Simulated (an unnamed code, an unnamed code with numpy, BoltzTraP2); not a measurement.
# Band extrema and thermoelectric coefficients of RbZnCl3 (invented, perovskite type), part 2 of 3

Wanted: the gap, valleys, effective masses and constant-relaxation-time transport of RbZnCl3 (invented, perovskite type).

unnamed code; DFT PBEsol, scalar-relativistic, plane waves, PAW.

So far, gap on the ground-state mesh (eV): step 2 (a first look on a coarse mesh) 1.08; step 3 (relaxation) 1.48; step 5 (tighter thresholds) 1.49. The relaxed cell has a = 4.898 Å (conventional setting).

## (6) Band mesh and path

A mesh of 10×10×10 points at fixed density shows where the extrema lie and feeds the interpolation.

Input file input.yaml:

```yaml
crystal:
  lattice:
    - [4.8979871167, 0.0, 0.0]
    - [0.0, 4.8979871167, 0.0]
    - [0.0, 0.0, 4.8979871167]
  atoms:
    - { symbol: Rb, position: [0.0, 0.0, 0.0] }
    - { symbol: Zn, position: [0.5, 0.5, 0.5] }
    - { symbol: Cl, position: [0.5, 0.5, 0.0] }
    - { symbol: Cl, position: [0.5, 0.0, 0.5] }
    - { symbol: Cl, position: [0.0, 0.5, 0.5] }
kpoints:
  mp_grid: { grid: [6, 6, 6] }
  band_path:
    path:
      - [[0.0, 0.0, 0.0], [0.0, 0.5, 0.0], [0.5, 0.5, 0.0], [0.0, 0.0, 0.0], [0.5, 0.5, 0.5], [0.0, 0.5, 0.0]]
      - [[0.5, 0.5, 0.5], [0.5, 0.5, 0.0]]
    npoints: 8
hamiltonian:
  xc: pbesol
scf:
  occupations: { method: gaussian, width: 0.01 }
  n_extra_bands: 11
output:
  eigenvalues: true
  boltztrap: { nscf_kmesh: [10, 10, 10] }
checkpoint:
  read: start.run
  write: ck
  compress: false
  write_wavefunctions: false
  write_every: 100000
```

On the command line:

```sh
$ dft run input.yaml --threads 4 --pin off --max-ram 9216MiB --backend cpu --events-out ev --progress --plain --runs-dir out
```

Numbers of over 12 decimals in the logs are rounded to 6 here.

The program printed:

```text
Warning: checkpoint.read: basis.xc_grid differs: saved 2, current 1 (points along each axis for each point of the dense box; where the key is left out runs that use forces, runs that use the stress, dielectric runs by a finite field, finite-displacement phonons, runs of phonons.displacement_patterns under a GGA or a meta-GGA, phonons by method: dfpt, dielectric runs by the response, runs on support functions, runs on [...]
[...]
Crystal: 5 atoms, lattice volume = 117.504 Å³
Basis set: ecut = 420 eV, 2301 PW (Γ)
Bands: 32, of which v1, the nominal top of the filled ones, is band 21 counted from 1 (20 counted from 0)
Symmetry: 48 space group operations
[...]
k-points: 20 of 216
[...]
SCF iter   3: F=-9687.511055 eV  HF=-9687.511055 eV  |F-HF|=9.28e-11  |Δ(HF+E_count)|=  3.64e-11  Δρ=4.28e-7  dr2=1.29e-10  ethr=1.00e-12  ⟨swp⟩=1.4  Hψ=1482  notcnv=0
SCF 1 converged in 3 iterations: F = -9687.511055 eV  dr2 = 1.29e-10
[...]
NSCF: frozen V_eff on 50 k-points
[...]
SCF converged after 3 iterations
Free energy (F): -9687.511055 eV
[...]
Internal energy: -9687.511055 eV  (E = F + TS)
E sigma→0 (E₀):  -9687.511055 eV
Fermi energy:    4.258847 eV
[...]
--- Band table (eV; the first three rows and the last of 20) ---
  k-point 0: bands = [... 17 lower, 2.6809, 3.0676, 3.0676, 3.0676, 5.0027, 9.2717, 10.1964, 10.1964, ... 7 higher]
  k-point 1: bands = [... 17 lower, 2.6332, 2.6785, 3.0041, 3.0041, 5.6709, 9.6764, 10.4602, 10.5410, ... 7 higher]
  k-point 2: bands = [... 17 lower, 2.5401, 2.5401, 2.8777, 2.8777, 7.0569, 10.6201, 11.1227, 11.3499, ... 7 higher]
  k-point 19: bands = [... 17 lower, 3.4744, 3.5149, 3.5149, 3.5149, 9.6811, 9.6811, 9.6811, 10.5900, ... 7 higher]
```

The job ended after 5.3 s (4 threads of Intel Xeon Platinum 8259CL at 2.50GHz (Skylake/Cascade Lake), shared host; peak memory 0.5 GiB; 19 s of CPU time).

Numbers from this step:

| Item | Value |
| --- | --- |
| free energy | -9687.5111 eV |

The electronic bands at the labelled points (eV, zero at the Fermi level of the run; v1 is the highest filled band, c1 the lowest empty one):

```tsv
point	v4	v3	v2	v1	c1	c2	c3
Γ	-1.58	-1.19	-1.19	-1.19	0.74	5.01	5.94
X	-1.76	-1.76	-1.45	-1.45	3.77	6.82	7.39
M	-1.92	-1.92	-0.80	-0.77	5.72	6.60	6.60
Γ	-1.58	-1.19	-1.19	-1.19	0.74	5.01	5.94
R	-0.78	-0.74	-0.74	-0.74	5.42	5.42	5.42
X	-1.76	-1.76	-1.45	-1.45	3.77	6.82	7.39
jump to R	-0.78	-0.74	-0.74	-0.74	5.42	5.42	5.42
M	-1.92	-1.92	-0.80	-0.77	5.72	6.60	6.60
```

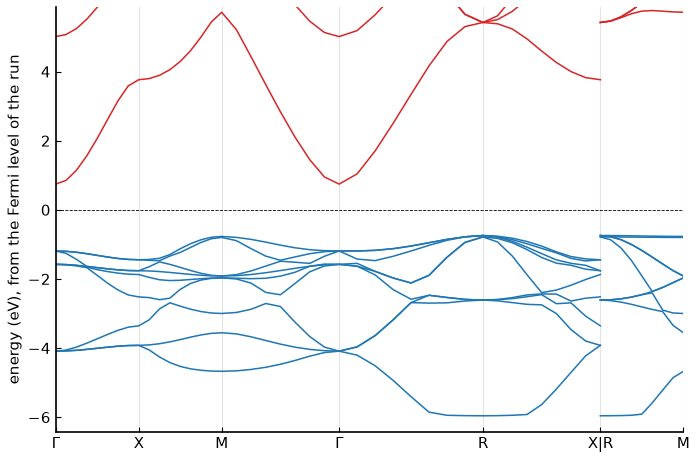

Electronic bands along the path; lines of filled and empty bands in two colours.

The path shows an indirect gap of 1.49 eV (valence top at R, conduction bottom at Γ). The least direct gap is 1.94 eV.

## (7) Effective masses

The curvature is taken from levels at small steps around each extremum, in 13 directions and at two step lengths.

input.yaml, the sections that differ from step 6:

```yaml
kpoints:
  mp_grid: { grid: [6, 6, 6] }
output:
  eigenvalues: true
  eigenstates:
    kpoints:
      - [0.0, 0.0, 0.0]
      - [0.006236311, 0.0, 0.0]
      - [0.0, 0.006236311, 0.0]
      - [0.0, 0.0, 0.006236311]
      - [0.004409738, 0.004409738, 0.0]
      - [0.004409738, -0.004409738, 0.0]
      - [0.004409738, 0.0, 0.004409738]
      - [0.004409738, 0.0, -0.004409738]
      [... 98 more points cut here ...]
# crystal, hamiltonian, scf, checkpoint: as in step 6
```

The program printed:

```text
[...]
Crystal: 5 atoms, lattice volume = 117.504 Å³
Basis set: ecut = 420 eV, 2301 PW (Γ)
Bands: 32, of which v1, the nominal top of the filled ones, is band 21 counted from 1 (20 counted from 0)
Symmetry: 48 space group operations
[...]
k-points: 20 of 216
[...]
SCF iter   3: F=-9687.511055 eV  HF=-9687.511055 eV  |F-HF|=9.28e-11  |Δ(HF+E_count)|=  3.64e-11  Δρ=4.28e-7  dr2=1.29e-10  ethr=1.00e-12  ⟨swp⟩=1.4  Hψ=1482  notcnv=0
SCF 1 converged in 3 iterations: F = -9687.511055 eV  dr2 = 1.29e-10
[...]
SCF converged after 3 iterations
Free energy (F): -9687.511055 eV
[...]
Internal energy: -9687.511055 eV  (E = F + TS)
E sigma→0 (E₀):  -9687.511055 eV
Fermi energy:    4.258847 eV
[...]
--- Band table (eV; the first three rows and the last of 20) ---
  k-point 0: bands = [... 17 lower, 2.6809, 3.0676, 3.0676, 3.0676, 5.0027, 9.2717, 10.1964, 10.1964, ... 7 higher]
  k-point 1: bands = [... 17 lower, 2.6332, 2.6785, 3.0041, 3.0041, 5.6709, 9.6764, 10.4602, 10.5410, ... 7 higher]
  k-point 2: bands = [... 17 lower, 2.5401, 2.5401, 2.8777, 2.8777, 7.0569, 10.6201, 11.1227, 11.3499, ... 7 higher]
  k-point 19: bands = [... 17 lower, 3.4744, 3.5149, 3.5149, 3.5149, 9.6811, 9.6811, 9.6811, 10.5900, ... 7 higher]
```

Run time: 6.5 s. Hardware: 4 threads; peak memory 0.55 GiB.

This step gave:

- gap: 1.488 eV
- least direct gap at the extrema: 1.935 eV

Principal masses from central differences at 0.008 and 0.03 1/Å; none where several bands meet, where no mass tensor could be fitted or where the gap at the point is too small for a parabola. Band extrema:

```tsv
band	point	k1	k2	k3	valleys in the zone	degeneracy	E - E_VBM (eV)	direct gap there (eV)	m1 (m_e)	m2 (m_e)	m3 (m_e)	DOS mass of one valley (m_e)	conductivity mass (m_e)	non-parabolicity (1/eV)
conduction	Γ	0	0	0	1	1	1.488	1.935	0.221	0.221	0.221	0.221	0.221	-
valence	R	-0.5	-0.5	-0.5	1	3	0	6.166	-	-	-	-	-	-
```

Cartesian directions of the cell. Directional masses, by row:

```tsv
band	point	branch from the edge	offset from the edge (eV)	m along 100 (m_e)	m along 010 (m_e)	m along 001 (m_e)	m along 110 (m_e)	m along 101 (m_e)	m along 011 (m_e)	m along 111 (m_e)
conduction	Γ	1	0	0.221	0.221	0.221	0.221	0.221	0.221	0.221
valence	R	1	0	24.5	24.5	24.5	2.55	2.55	2.55	1.97
valence	R	2	0	0.776	0.776	0.776	1.07	1.07	1.07	1.02
valence	R	3	0	0.776	0.776	0.776	0.844	0.844	0.844	1.02
```

The band alignment (eV, zero at the valence-band maximum):

```tsv
	energy (eV)
conduction Γ	1.49
valence R	0.00
valence R	0.00
valence R	0.00
```

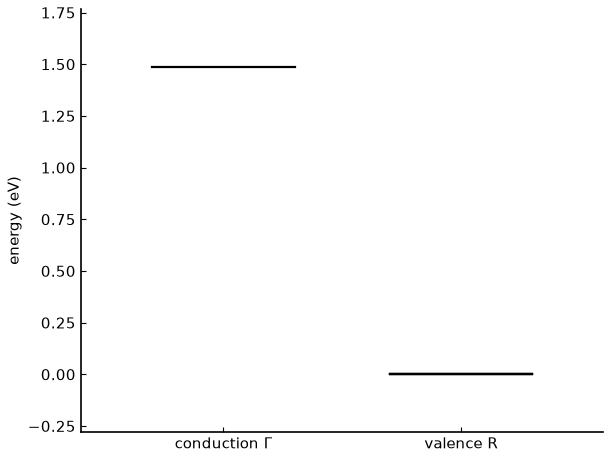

Band alignment.

The refined gap is 1.488 eV, within a few meV of the value on the ground-state mesh. The valence top is threefold here, which spin–orbit coupling would split.

## (8) Boltzmann transport at constant relaxation time

The bands are interpolated by star functions and summed on a fine mesh. With rigid bands and one relaxation time τ, the Seebeck coefficient is free of τ and the conductivities scale with it.

This step: DFT PBEsol, scalar-relativistic, plane waves, PAW (unnamed code with numpy post-processing).

Numbers from this step:

| Quantity | Value |
| --- | --- |
| hole density-of-states mass at 300 K | 7.82 m_e, all valleys |
| electron density-of-states mass at 300 K | 0.221 m_e, all valleys; rough where light |
| gap used | 1.488 eV |

Rigid bands, constant relaxation time; rows that the mesh does not resolve are left out; x, y and z agree. Transport, by row, the first 40 of 45 rows:

```tsv
T (K)	doping (cm^-3, + holes)	mu - E_VBM (eV)	S x (uV/K)	sigma/tau x (1/(Ω m s))	kappa_e/tau x (W/(m K s))	S² sigma/tau x (W/(m K² s))	R_H, B along z (cm³/C)	Lorenz number (1e-8 V²/K²)	conductivity mass (m_e)	minority/majority carriers	mean S with tau ~ 1/DOS (uV/K)
300	-1.00e21	2.668	-8.6	7.31e19	5.23e14	5.37e9	-0.00611	2.38	0.385	8.30e-46	-3.7
300	-3.00e20	2.096	-19	2.72e19	1.95e14	9.77e9	-0.0206	2.39	0.311	1.10e-35	-13.7
300	-1.00e20	1.805	-34	1.03e19	7.44e13	1.18e10	-0.0626	2.42	0.275	2.60e-30	-18.6
300	-3.00e19	1.636	-69.7	3.41e18	2.31e13	1.66e10	-0.208	2.26	0.248	5.90e-27	-41.5
300	-3.00e18	1.502	-211.1	3.65e17	2.13e12	1.63e10	-2.1	1.95	0.231	1.10e-23	-168.8
300	-1.00e18	1.466	-299.4	1.23e17	6.98e11	1.10e10	-6.3	1.9	0.23	1.30e-22	-253.5
300	-1.00e17	1.404	-494.7	1.23e16	6.91e10	3.01e9	-63.1	1.87	0.229	1.40e-20	-447
300	1.00e17	0.2226	978.5	1.50e15	8.48e9	1.44e9	46.9	1.88	1.87	1.50e-20	920
300	1.00e18	0.1631	780.1	1.50e16	8.48e10	9.15e9	4.69	1.88	1.87	1.50e-22	721.6
300	3.00e18	0.1346	685.4	4.51e16	2.54e11	2.12e10	1.56	1.88	1.87	1.60e-23	627.1
300	1.00e19	0.1034	581.8	1.50e17	8.48e11	5.09e10	0.469	1.88	1.87	1.50e-24	523.7
300	3.00e19	0.0747	487.5	4.51e17	2.54e12	1.07e11	0.156	1.88	1.87	1.60e-25	430.2
300	1.00e20	0.0427	385	1.50e18	8.45e12	2.23e11	0.0468	1.87	1.88	1.40e-26	330.3
300	3.00e20	0.0116	293.6	4.50e18	2.52e13	3.88e11	0.0155	1.86	1.88	1.40e-27	245.8
300	1.00e21	-0.0283	198.1	1.51e19	8.31e13	5.92e11	0.00463	1.84	1.87	8.90e-29	169.1
600	-3.00e20	2.091	-35.8	2.69e19	3.84e14	3.44e10	-0.0207	2.38	0.315	1.50e-17	-17.5
600	-1.00e20	1.798	-66.8	1.02e19	1.39e14	4.54e10	-0.0625	2.27	0.277	1.30e-14	-38.8
600	-3.00e19	1.62	-127	3.32e18	4.14e13	5.36e10	-0.208	2.08	0.254	1.40e-12	-85.6
600	-1.00e19	1.524	-203	1.15e18	1.34e13	4.73e10	-0.627	1.95	0.246	2.60e-11	-156.3
600	-3.00e18	1.446	-299.1	3.49e17	3.96e12	3.12e10	-2.09	1.89	0.242	3.90e-10	-249.7
600	-1.00e18	1.385	-391.4	1.17e17	1.31e12	1.79e10	-6.28	1.87	0.241	3.90e-9	-341
600	-1.00e17	1.264	-588.8	1.17e16	1.31e11	4.06e9	-62.8	1.86	0.241	4.00e-7	-537.8
600	1.00e17	0.5023	1050	1.54e15	1.35e10	1.69e9	45	1.46	1.84	4.10e-7	1025
600	1.00e18	0.3832	851.4	1.54e16	1.34e11	1.11e10	4.5	1.46	1.84	4.00e-9	828.5
600	3.00e18	0.3264	756.7	4.60e16	4.03e11	2.64e10	1.5	1.46	1.84	4.50e-10	733.9
600	1.00e19	0.2641	653	1.54e17	1.34e12	6.54e10	0.45	1.46	1.84	4.00e-11	630.2
600	3.00e19	0.2071	558.4	4.60e17	4.03e12	1.44e11	0.15	1.46	1.84	4.50e-12	535.7
600	1.00e20	0.1441	454.7	1.54e18	1.35e13	3.17e11	0.045	1.46	1.84	4.00e-13	432.6
600	3.00e20	0.0852	360.2	4.61e18	4.05e13	5.98e11	0.015	1.47	1.83	4.20e-14	339.7
600	1.00e21	0.0156	257	1.54e19	1.37e14	1.02e12	0.00447	1.48	1.83	3.30e-15	240.8
900	-3.00e20	2.083	-53.4	2.67e19	5.57e14	7.59e10	-0.0208	2.32	0.317	2.10e-11	-24.8
900	-1.00e20	1.784	-96.9	1.00e19	1.95e14	9.42e10	-0.0626	2.16	0.281	3.00e-9	-58.9
900	-3.00e19	1.593	-170.7	3.23e18	5.77e13	9.41e10	-0.209	1.99	0.262	1.20e-7	-123
900	-1.00e19	1.475	-254.2	1.10e18	1.89e13	7.14e10	-0.628	1.9	0.255	1.60e-6	-202.6
900	-3.00e18	1.37	-353.6	3.35e17	5.64e12	4.19e10	-2.09	1.87	0.252	2.10e-5	-300.4
900	-1.00e18	1.281	-446.9	1.12e17	1.89e12	2.24e10	-6.28	1.87	0.252	2.00e-4	-393.3
900	-1.00e17	1.103	-637.8	1.15e16	3.04e11	4.67e9	-61.3	2.95	0.251	0.019	-589.2
900	1.00e17	0.7964	819.3	1.76e15	7.63e11	1.18e9	-18	48.3	1.64	0.019	-855.9
900	1.00e18	0.6193	879.9	1.51e16	2.62e11	1.17e10	4.28	1.93	1.87	2.00e-4	444.7
900	3.00e18	0.5341	788	4.51e16	5.54e11	2.80e10	1.45	1.37	1.87	2.20e-5	714.5
```

Mean of the diagonal. Seebeck coefficient against p-type doping:

```tsv
p-type doping (cm^-3)	300 K (μV/K)	600 K (μV/K)	900 K (μV/K)
1.0e17	978	1050	819
1.0e18	780	851	880
3.0e18	685	757	788
1.0e19	582	653	684
3.0e19	488	558	590
1.0e20	385	455	486
3.0e20	294	360	391
1.0e21	198	257	287
```

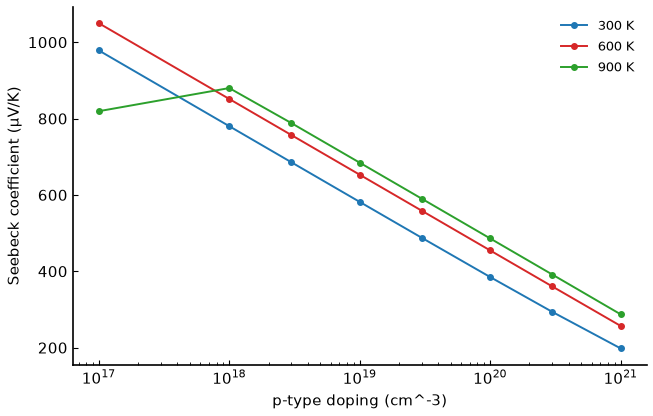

Seebeck coefficient against p-type doping.

The density of states has structure finer than the step of the table below, so its rows give means over 0.5 eV, whole bins alone (the curve runs from -1.5 to 2.98 eV). Peaks (eV: height): -1.26: 6.83, -1.00: 9.74, -0.46: 9.90.

Table of density of states by energy, zero at the valence-band maximum; means over each step:

```tsv
energy (eV)	density of states (states/eV/cell)
-1.0	6.48
-0.5	8.28
0.0	2.81
0.5	0
1.0	0
1.5	0.0167
2.0	0.0885
2.5	0.161
```

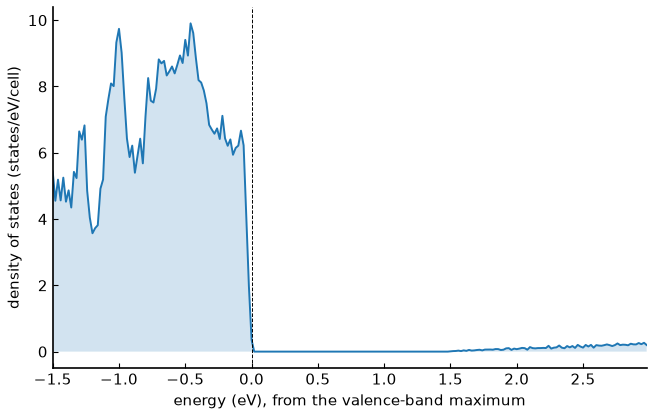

Density of states, plotted against energy.

Settings: bands on 10×10×10 points, 416 star functions (5 a point), sums on 70×70×70; no shift of the gap.

The thermal density-of-states mass of electrons, 0.22 mₑ, agrees with 0.22 mₑ from the curvature and the valley count.

## (9) BoltzTraP2

A public code on the same bands checks the own sums.

This step: DFT PBEsol, scalar-relativistic, plane waves, PAW; rigid bands, constant relaxation time (BoltzTraP2 26.3.1).

On the command line:

```sh
$ btp2 -vv -n 4 interpolate -m 8 -e -0.1 -E 0.1 boltztrap.boltztrap
$ btp2 -vv -n 4 integrate interpolation.bt2 300:1000:300
```

The program printed:

```text
[... loader messages cut ...]
INFO    │ successfully loaded a VASP calculation
INFO    │ Fermi energy: 0.156510
INFO    │ Number of independent second-order linear response tensors: 1
INFO    │ Nvalence (before BANDANA) = 42.0
INFO    │ BANDANA output
INFO    │ 13 0.00621716 0.060511 True
INFO    │ 14 0.00621716 0.068901 True
INFO    │ 15 0.060511 0.098522 True
INFO    │ 16 0.070236 0.127683 True
INFO    │ 17 0.082666 0.127683 True
INFO    │ 18 0.086089 0.129172 True
INFO    │ 19 0.101903 0.129172 True
INFO    │ 20 0.103397 0.129172 True
INFO    │ 21 0.183845 0.368476 True
INFO    │ Nvalence (after BANDANA chops off low and high lying bands) = 16.0
INFO    │ there are 56 irreducible k points in the input
INFO    │ 448 irreducible k points have been requested
INFO    │ 48 unique rotations
INFO    │ 21504 total k points in the sphere
INFO    │ 605 irreducible k points have been generated
INFO    │ the interpolation took 0.0785 s
INFO    │ about to save the results to <dir>
INFO    │ saving the results took 0.0634 s
INFO    │ successfully loaded a BT2 calculation
INFO    │ Fermi energy: 0.156510
INFO    │ sucessfully loaded interpolation.bt2
INFO    │ rebuilding the bands took 0.471 s
INFO    │ computing the DOS took 0.386 s
INFO    │ smoothing the DOS took 0.00114 s
INFO    │ Temperatures: [300. 600. 900.]
INFO    │ Fermi level from DFT: 0.156510
INFO    │ Refined Fermi level: 0.156605
INFO    │ Intrinsic chemical potential for each T: [0.1566049 0.1566049 0.1566049]
INFO    │ Chemical potentials: [0.03254687 0.03302128 0.03349569 0.0339701  0.03444451 0.03491892
INFO    │  ...
INFO    │ computing the FD moments took 0.432 s
INFO    │ trace output file: interpolation.trace
INFO    │ conductivity/seebeck output file: interpolation.condtens
INFO    │ Hall coefficient output file: interpolation.halltens
INFO    │ JSON output file: interpolation.btj
```

Run time: 8.1 s. Hardware: 4 threads; peak memory 0.56 GiB; 8.9 s of CPU time.

(Part 2 of 3 ends here.)

[Launcher and loader lines and one remark on files are left out of these logs.]

[Logs are printed without paths, hosts, clocks, repeated set-up lines and the standing remarks that a program may print on its own settings, such as how far it seeks lower states.]

[Hosts, paths, dates, database ids (printed as entryN), source tags and the programs' standing remarks are cut or masked in the printed files.]
